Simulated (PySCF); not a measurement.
# C3H8ClFSi2: what the fields show

The calculation's input:

```
{"job": {"kind": "uv", "xc": "CAM-B3LYP", "basis": "def2-SVPD", "nstates": 8, "ntriplets": 3}, "charge": 0, "multiplicity": 1}
F      0.970412    -1.589081    -0.811332
C      1.130547    -0.383380    -0.179720
Si     2.741806    -0.247019     0.795170
C      0.167748     0.522211    -0.316820
C     -1.102747     0.329581    -1.066116
Si    -2.529604    -0.095634     0.136321
Cl    -2.744217     1.437831     1.429478
H      2.801424    -1.372609     1.728385
H      2.706876     1.034027     1.498223
H      3.869506    -0.309796    -0.136168
H      0.300838     1.464303     0.192610
H     -1.344707     1.238646    -1.619004
H     -0.990535    -0.480807    -1.785670
H     -2.209848    -1.294725     0.903932
H     -3.771912    -0.245560    -0.618548
```

Command:

```sh
OMP_NUM_THREADS=1 python probes_run.py task.json out
```

Geometry: GFN2-xTB.

The calculation used CAM-B3LYP/def2-SVPD, SCF density, gas phase (PySCF).

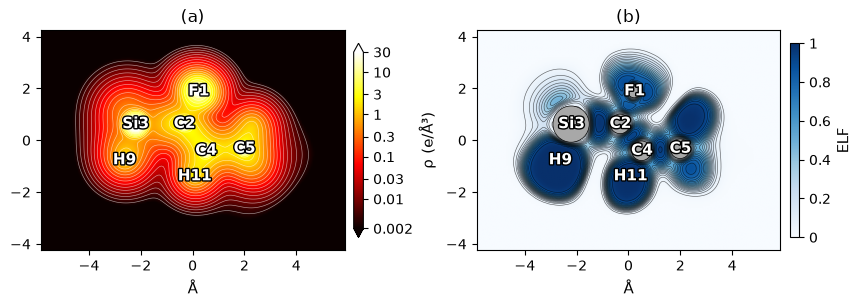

Figure 1. (a) electron density; (b) ELF on the plane of atoms Si3, C2 and C4. Grey discs cover the atomic cores in the ELF map.

### Interpret the plot.

- The plane passes through F, C, Si and H nuclei.
- C–C (1.33 Å): ρ is about 2.4 e/Å³ halfway; the ELF peaks at about 0.95 between the atoms; a short, multiple covalent bond.
- C–F (1.37 Å): the density is about 2.1 e/Å³ at the midpoint, with its minimum of 1.6 e/Å³ about 0.5 Å from C; the ELF peaks at about 0.85 between the atoms, as expected for a shared but strongly polarised pair.
- C–Si (1.89 Å): ρ at the midpoint is about 0.96 e/Å³; the ELF peaks at about 1 between the atoms (a covalent bond).
- C–H (1.08 Å): ρ is about 2 e/Å³ halfway; the ELF climbs to about 1 towards the hydrogen, as it does in any bond to H: a covalent bond by its length.
- C–C (1.49 Å): ρ is about 1.7 e/Å³ halfway; the ELF peaks at about 0.95 between the atoms (localised, covalent bonding).
- The ELF also peaks beside F1, away from the bonds: lone-pair regions.

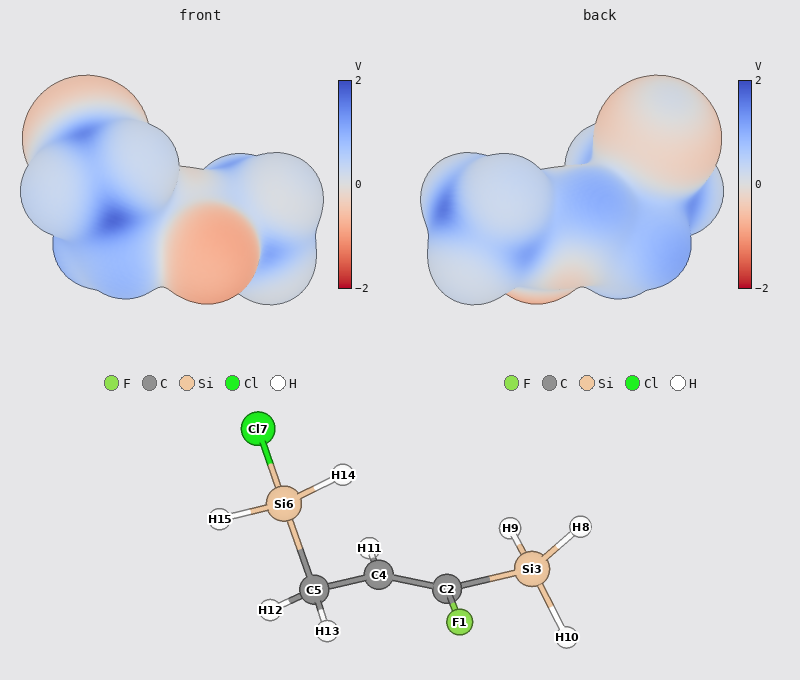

Figure 2. The electrostatic potential painted on the density surface at 0.002 e/bohr³, seen from the front and from behind; the colour scale runs from red (negative) to blue (positive). The bare structure is drawn below in the same view.

### Where is the surface potential most negative and most positive?

The most negative region (about −0.8 V, or −18 kcal/mol for a unit charge) lies over F1, the most positive (about +1.5 V, or +35 kcal/mol for a unit charge) over Si3 and Si6.

### How polar is the molecule by this calculation?

Its dipole moment is 0.77 D.

Timing: the TDDFT CAM-B3LYP/def2-SVPD run behind this (15 atoms in its input) took 1.8 min (wall time) on one thread of Arm Neoverse N1, with a peak memory of 1 GiB. The host was shared, so the time is rough.
